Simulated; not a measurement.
The system is CsNaLi2S2 (built on the sites of a database entry of NaLiS), space group P4mm.

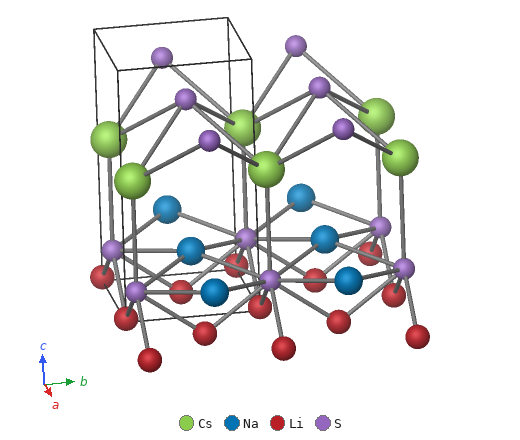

The structure (caesium green, sodium blue, lithium red, sulfur purple). 2×2×1 cells are drawn. Some periodic images of atoms are drawn too.

Symmetry: P4mm, No. 99, tetragonal system. The conventional cell has a = 4.053 Å, b = 4.053 Å, c = 7.903 Å, α = 90.00°, β = 90.00°, γ = 90.00°. Nearest to Cs lie 5 S at 3.35 to 3.48 Å. Nearest to Na lie 4 Li at 2.81 Å and 5 S at 2.90 to 3.14 Å. Li has 4 S at 2.35 to 2.51 Å nearest. Nearest to S lie 4 Li at 2.51 Å and 4 Na at 2.90 Å and 1 Cs at 3.48 Å. S has 4 Li at 2.35 Å and 1 Na at 3.14 Å and 4 Cs at 3.35 Å nearest. Farther neighbours and most contacts between anions are not listed.

```yaml
crystal:
  lattice:
    - [4.05254, 0.00000, 0.00000]
    - [0.00000, 4.05254, 0.00000]
    - [0.00000, 0.00000, 7.90346]
  atoms:
    - { symbol: Cs, position: [0.50000, 0.00000, 0.64382] }
    - { symbol: Na, position: [0.00000, 0.50000, 0.26029] }
    - { symbol: Li, position: [0.50000, 0.50000, 0.01475] }
    - { symbol: Li, position: [0.00000, 0.00000, 0.01475] }
    - { symbol: S, position: [0.50000, 0.00000, 0.20304] }
    - { symbol: S, position: [0.00000, 0.50000, 0.86334] }
```

Computed with an electronic-structure code: DFT LDA, scalar-relativistic, plane waves, PAW. Run with cutoff 420 eV, 8×8×4 k-mesh, fixed occupations. Spin-orbit coupling is left out, which can matter for the heavy elements here. The starting cell was built on a prototype and not taken from a measurement, so the phase need not exist.

Q: What does the calculation give for the static dielectric tensor (ions relaxed, fixed cell)?

With one main axis (tetragonal system), two principal values must be equal and the third, along that axis, is free. Polar modes add to the electronic screening, so the static value lies above ε∞ (4.12 on average), here by 4.31. The principal values of the static dielectric tensor (ions relaxed, fixed cell) are 7.74, 8.78 and 8.78.

Static dielectric tensor (ions relaxed, fixed cell):

```
8.78 0.00 0.00
0.00 8.78 0.00
0.00 0.00 7.74
```

Measured cost: 83 s on 8 threads of Arm Neoverse V2, shared host (DFPT phonons, LDA, CsNaLi2S2, 6 atoms, k-mesh 8×8×4, cutoff 420 eV).

[Logs are printed without paths, hosts, clocks, repeated set-up lines and the standing remarks that a program may print on its own settings, such as how far it seeks lower states.]

[Hosts, paths, dates, database ids (printed as entryN), source tags and the programs' standing remarks are cut or masked in the printed files.]
